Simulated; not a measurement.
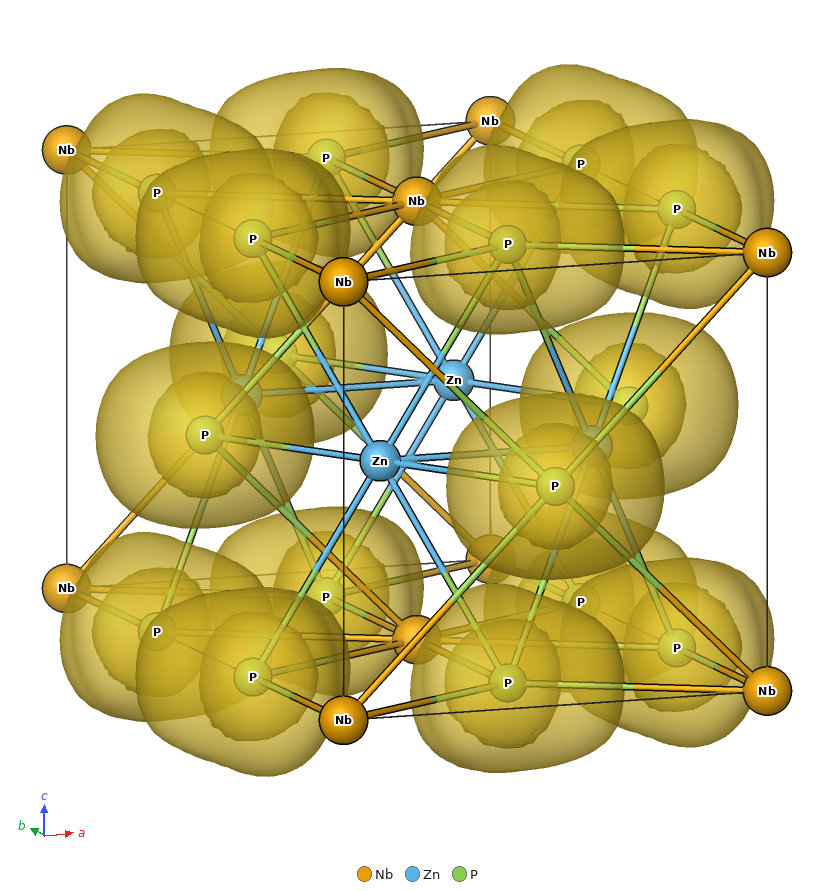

Figure 1: NbZn₂P₃. Isosurface of the electron localisation function at 0.65 (yellow), seen slightly off an axis. Only the valence region is drawn (cores and ρ < 0.01 e/Å³ removed). Sticks mark near contacts.

Space group Cmmm; a cell that goes back to a database of computed crystals (as listed there, or changed since), not necessarily the ambient phase; started from the LaAl2Cu3-65 prototype, which need not be the ambient phase.

The calculation used DFT, PBEsol, plane waves, PAW.

In a PAW calculation such maps are meaningful between the atoms, not at the nuclei.

Input

```
crystal:
  lattice:
    - [2.91369403, -4.8932816, 0.0]
    - [2.91369403, 4.8932816, 0.0]
    - [0.0, 0.0, 4.52108836]
  atoms:
    - { symbol: Nb, position: [0.0, 0.0, 0.0] }
    - { symbol: Zn, position: [0.5, 0.0, 0.5] }
    - { symbol: Zn, position: [0.0, 0.5, 0.5] }
    - { symbol: P, position: [0.6610917, 0.3389083, 0.0] }
    - { symbol: P, position: [0.3389083, 0.6610917, 0.0] }
    - { symbol: P, position: [0.5, 0.5, 0.5] }
kpoints:
  mp_grid: { grid: [4, 4, 6] }
hamiltonian:
  xc: pbesol
scf:
  occupations: { method: fermi_dirac, width: 0.03 }
relax:
  f_tol: 0.01
  cell: {}
  max_steps: 120
output:
  write_density: true
  write_potential: true
  elf: true
  volumetric_format: npy
```

Launched as:

```sh
dft run input.yaml --threads 2 --pin off --max-ram 2211MiB --backend cpu --events-out ev --progress --plain --runs-dir out
```

Below, planes, directions and counts refer to the conventional cell (a = 4.76 Å, b = 8.17 Å, c = 4.68 Å, α = 90.00°, β = 90.00°, γ = 90.00°).

The fields are those of the relaxed geometry.

Question: What do the ELF domains correspond to?

Answer: At this value the surface marks out six regions wrapped around P (the valence shell of each), counted in one cell of 12 atoms. Regions shared between cells count once.

Values along some short contacts:
Zn–P (2.36 Å): the ELF peaks at about 0.80 in the valence shell of P, 0.8 Å from its nucleus, and is about 0.45 at the midpoint. Zn–Zn (2.38 Å): the ELF is about 0.30 at the midpoint; no localised pair shows between them.

Time and hardware: a run of the PBEsol relaxation behind this (6 atoms in its input) took 71 s (wall time) on 2 threads of Arm Neoverse V2, with a peak memory of 0.47 GiB. The host was shared with other jobs. The program was a development build.
